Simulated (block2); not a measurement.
**BrF (SMILES FBr): DMRG/ANO-RCC-MB**

Aim: the vertical ionisation energy of BrF at DMRG/ANO-RCC-MB, from 2 runs. 

Program for the calculation: block2 0.5.4.

2 further runs of the same task are left out: 2 set aside as unsound or not needed.

## 1. The structure to begin with

BrF: 2 atoms, total charge 0, spin state singlet. As SMILES, `FBr`. The coordinates come from a PBE0-D4/def2-TZVP relaxation.

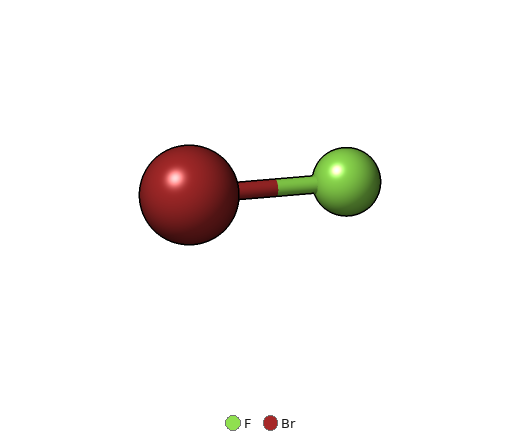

Viewed from a chosen angle; fluorine green, bromine red.

## 2. The energy at DMRG/ANO-RCC-MB

dmrg.py

```python
import numpy as np
from pyscf import cc, dft, gto, mcscf, mp, scf
from pyblock2._pyscf.ao2mo import integrals as itg
from pyblock2.driver.core import DMRGDriver, SymmetryTypes

mol = gto.M(atom="""
F      0.00000000     0.00000000     0.04386054
Br     0.00000000     0.00000000     3.35753310
""", basis="ano-rcc-mb", unit="bohr", charge=0, verbose=3)
print("nao = %d" % (mol.nao))
mf = scf.RHF(mol)
mf.conv_tol = 1e-10
mf.max_cycle = 200
mf.kernel()
if not mf.converged:
    mf = mf.newton().run(mf.mo_coeff, mf.mo_occ)
print(f"E(HF) = {mf.e_tot:.10f}")
# MP2, CCSD and CCSD(T) with the same frozen core
ref = mf
pt = mp.MP2(ref, frozen=10).run()
mycc = cc.CCSD(ref, frozen=10)
mycc.max_cycle = 150
mycc.kernel()
print("E(MP2) = %.10f" % (pt.e_tot))
if mycc.converged:
    print(f"CCSD total energy = {mycc.e_tot:.10f}")
    print("E(CCSD(T)) = %.10f" % (mycc.e_tot + mycc.ccsd_t()))
    print(f"T1 = {mycc.get_t1_diagnostic():.4f}")
# a few density functionals on the same geometry and basis
ks = dft.RKS(mol, xc="pbe").set(conv_tol=1e-9, verbose=3).run()
if ks.converged:
    print(f"E(PBE) = {ks.e_tot:.8f}")
ks = dft.RKS(mol, xc="hse06").set(conv_tol=1e-9, verbose=3).run()
if ks.converged:
    print(f"E(HSE06) = {ks.e_tot:.8f}")
ks = dft.RKS(mol, xc="pbe0").set(conv_tol=1e-9, verbose=3).run()
if ks.converged:
    print("E(PBE0) = %.8f" % (ks.e_tot))
# natural orbitals of MP2 give a compact matrix product state
occ_no, mo = mcscf.addons.make_natural_orbitals(mp.MP2(mf, frozen=10).run())
mf.mo_coeff = mo
ncas, n_elec, spin, ecore, h1e, g2e, orb_sym = itg.get_rhf_integrals(mf, ncore=10, ncas=13, pg_symm=False, g2e_symm=1)
dmrg = DMRGDriver(scratch="./tmp", symm_type=SymmetryTypes.SU2, stack_mem=1500 << 20, n_threads=1)
# orbital ordering
idx = dmrg.orbital_reordering(h1e, g2e, method="fiedler")
print("orbital order:", idx.tolist())
h1e = h1e[np.ix_(idx, idx)]
g2e = g2e[np.ix_(idx, idx, idx, idx)]
orb_sym = np.array(orb_sym)[idx]
dmrg.initialize_system(n_sites=ncas, n_elec=n_elec, spin=spin, orb_sym=orb_sym)
mpo = dmrg.get_qc_mpo(h1e=h1e, g2e=g2e, ecore=ecore, iprint=1)
psi = dmrg.get_random_mps(tag="GS", bond_dim=12, nroots=1)
bond_dims = [12] * 3 + [25] * 2 + [50] * 4 + [100] * 3
noises = [0.001] * 3 + [0.0001] * 2 + [0.0001] * 4 + [1e-05] * 3 + [0]
thrds = [1e-07] * 12
e = dmrg.dmrg(mpo, psi, n_sweeps=18, tol=1e-06, bond_dims=bond_dims, noises=noises, thrds=thrds, iprint=1)
ms, dws, es = dmrg.get_dmrg_results()
print("DW = %.3e" % (dws[-1]))
print("total energy = %.10f" % (e))
dm1 = dmrg.get_1pdm(psi)
print("occupation numbers =", np.round(np.linalg.eigvalsh(dm1)[::-1], 5).tolist())
c_act = mf.mo_coeff[:, 10:23][:, idx]
dm_ao = c_act @ dm1 @ c_act.T + 2 * mf.mo_coeff[:, :10] @ mf.mo_coeff[:, :10].T
print("dipole / D =", np.round(scf.hf.dip_moment(mol, dm_ao, verbose=0), 4).tolist())
print("max block entropy = %.4f" % (max(dmrg.get_bipartite_entanglement(psi))))
csf, coef = dmrg.get_csf_coefficients(psi, cutoff=0.05, iprint=1)
print("c0^2 = %.4f" % (np.max(np.abs(coef)) ** 2))
# FCI check
ci = mcscf.CASCI(mf, 13, (12, 12))
ci.fix_spin_(ss=0)
ci.fcisolver.conv_tol = 1e-10
ci.fcisolver.max_cycle = 200
ci.kernel()
print("E(FCI) = %.10f" % (ci.e_tot))
```

The run is started by

```
$ python dmrg.py
```

Output:

```text
nao = 23
converged SCF energy = -2649.74872718616
E(HF) = -2649.7487271862
E(RMP2) = -2649.77453743874  E_corr = -0.0258102525749493
E(SCS-RMP2) = -2649.77969948925  E_corr = -0.0309723030899392
E(CCSD) = -2649.788318134877  E_corr = -0.03959094871503997
E(MP2) = -2649.7745374387
CCSD total energy = -2649.7883181349
CCSD(T) correction = -7.51655406019386e-19
E(CCSD(T)) = -2649.7883181349
T1 = 0.0062
converged SCF energy = -2651.55839959516
E(PBE) = -2651.55839960
converged SCF energy = -2651.61219217136
E(HSE06) = -2651.61219217
converged SCF energy = -2651.60908024889
E(PBE0) = -2651.60908025
E(RMP2) = -2649.77453743874  E_corr = -0.0258102525749493
E(SCS-RMP2) = -2649.77969948925  E_corr = -0.0309723030899392
orbital order: [5, 6, 7, 11, 12, 8, 9, 10, 4, 3, 2, 0, 1]
integral symmetrize error =  0.0
integral cutoff error =  0.0
mpo terms =      16528

Build MPO | Nsites =    13 | Nterms =      16528 | Algorithm = FastBIP | Cutoff = 1.00e-20
 Site =     0 /    13 .. Mmpo =    14 DW = 0.00e+00 NNZ =       14 SPT = 0.0000 Tmvc = 0.001 T = 0.002
 Site =     1 /    13 .. Mmpo =    48 DW = 0.00e+00 NNZ =      212 SPT = 0.6845 Tmvc = 0.001 T = 0.003
 Site =     2 /    13 .. Mmpo =    70 DW = 0.00e+00 NNZ =      451 SPT = 0.8658 Tmvc = 0.001 T = 0.004
 Site =     3 /    13 .. Mmpo =   100 DW = 0.00e+00 NNZ =      772 SPT = 0.8897 Tmvc = 0.001 T = 0.004
 Site =     4 /    13 .. Mmpo =   138 DW = 0.00e+00 NNZ =     1131 SPT = 0.9180 Tmvc = 0.001 T = 0.005
 Site =     5 /    13 .. Mmpo =   184 DW = 0.00e+00 NNZ =     1508 SPT = 0.9406 Tmvc = 0.001 T = 0.005
 Site =     6 /    13 .. Mmpo =   184 DW = 0.00e+00 NNZ =     7180 SPT = 0.7879 Tmvc = 0.001 T = 0.009
 Site =     7 /    13 .. Mmpo =   138 DW = 0.00e+00 NNZ =     1499 SPT = 0.9410 Tmvc = 0.001 T = 0.003
 Site =     8 /    13 .. Mmpo =   100 DW = 0.00e+00 NNZ =     1141 SPT = 0.9173 Tmvc = 0.000 T = 0.002
 Site =     9 /    13 .. Mmpo =    70 DW = 0.00e+00 NNZ =      767 SPT = 0.8904 Tmvc = 0.000 T = 0.001
 Site =    10 /    13 .. Mmpo =    48 DW = 0.00e+00 NNZ =      449 SPT = 0.8664 Tmvc = 0.000 T = 0.001
 Site =    11 /    13 .. Mmpo =    14 DW = 0.00e+00 NNZ =      200 SPT = 0.7024 Tmvc = 0.000 T = 0.000
 Site =    12 /    13 .. Mmpo =     1 DW = 0.00e+00 NNZ =       14 SPT = 0.0000 Tmvc = 0.000 T = 0.000
Ttotal =      0.040 Tmvc-total = 0.009 MPO bond dimension =   184 MaxDW = 0.00e+00
NNZ =        15338 SIZE =       134332 SPT = 0.8858

Rank =     0 Ttotal =      0.041 MPO method = FastBipartite bond dimension =     184 NNZ =        15338 SIZE =       134332 SPT = 0.8858

Sweep =    0 | Direction =  forward | Bond dimension =   12 | Noise =  1.00e-03 | Dav threshold =  1.00e-07
Time elapsed =      0.352 | E =   -2649.7878184380 | DW = 4.57847e-15

Sweep =    1 | Direction = backward | Bond dimension =   12 | Noise =  1.00e-03 | Dav threshold =  1.00e-07
Time elapsed =      0.445 | E =   -2649.7883145897 | DE = -4.96e-04 | DW = 3.19744e-10

Sweep =    2 | Direction =  forward | Bond dimension =   12 | Noise =  1.00e-03 | Dav threshold =  1.00e-07
Time elapsed =      0.541 | E =   -2649.7883180627 | DE = -3.47e-06 | DW = 8.80188e-11

Sweep =    3 | Direction = backward | Bond dimension =   25 | Noise =  1.00e-04 | Dav threshold =  1.00e-07
Time elapsed =      0.640 | E =   -2649.7883180627 | DE = 0.00e+00 | DW = 9.60090e-21

Sweep =    4 | Direction =  forward | Bond dimension =   25 | Noise =  1.00e-04 | Dav threshold =  1.00e-07
Time elapsed =      0.745 | E =   -2649.7883180627 | DE = 8.53e-14 | DW = 5.39089e-21

Sweep =    5 | Direction = backward | Bond dimension =   50 | Noise =  1.00e-04 | Dav threshold =  1.00e-07
Time elapsed =      0.848 | E =   -2649.7883180627 | DE = 0.00e+00 | DW = 9.25341e-21

Sweep =    6 | Direction =  forward | Bond dimension =   50 | Noise =  1.00e-04 | Dav threshold =  1.00e-07
Time elapsed =      0.951 | E =   -2649.7883180627 | DE = 0.00e+00 | DW = 5.38270e-21

Sweep =    7 | Direction = backward | Bond dimension =   50 | Noise =  1.00e-04 | Dav threshold =  1.00e-07
Time elapsed =      1.052 | E =   -2649.7883180627 | DE = 0.00e+00 | DW = 1.57539e-21

Sweep =    8 | Direction =  forward | Bond dimension =   50 | Noise =  1.00e-04 | Dav threshold =  1.00e-07
Time elapsed =      1.153 | E =   -2649.7883180627 | DE = 2.56e-13 | DW = 6.51158e-21

Sweep =    9 | Direction = backward | Bond dimension =  100 | Noise =  1.00e-05 | Dav threshold =  1.00e-07
Time elapsed =      1.251 | E =   -2649.7883180627 | DE = -8.53e-14 | DW = 7.98174e-21

Sweep =   10 | Direction =  forward | Bond dimension =  100 | Noise =  1.00e-05 | Dav threshold =  1.00e-07
Time elapsed =      1.352 | E =   -2649.7883180627 | DE = -8.53e-14 | DW = 2.17238e-21

Sweep =   11 | Direction = backward | Bond dimension =  100 | Noise =  1.00e-05 | Dav threshold =  1.00e-07
Time elapsed =      1.451 | E =   -2649.7883180627 | DE = 2.84e-14 | DW = 7.41398e-21

Sweep =   12 | Direction =  forward | Bond dimension =  100 | Noise =  0.00e+00 | Dav threshold =  1.00e-07
Time elapsed =      1.538 | E =   -2649.7883180627 | DE = 0.00e+00 | DW = 3.84441e-21

DW = 3.844e-21
total energy = -2649.7883180627
occupation numbers = [2.0, 2.0, 2.0, 2.0, 2.0, 1.99986, 1.99986, 1.99961, 1.99875, 1.99817, 1.99817, 1.92267, 0.08291]
dipole / D = [-0.0001, -0.0, 1.1903]
max block entropy = 0.1735
mps center changed (temporarily)
DTRIE T =      0.001
Number of CSF =          2 (cutoff =      0.05)
Sum of weights of included CSF =    0.995447710184580

CSF          0 2222022222222  =    0.978263192671745
CSF          1 2220222222222  =   -0.196083747537281
c0^2 = 0.9570
CASCI E = -2649.78831813173  E(CI) = -214.535391156426  S^2 = 0.0000000
E(FCI) = -2649.7883181317
```

Wall time 19 s (1 thread of Arm Neoverse V2, shared host); peak memory 0.27 GiB.

(Continued in part 2 of 2.)
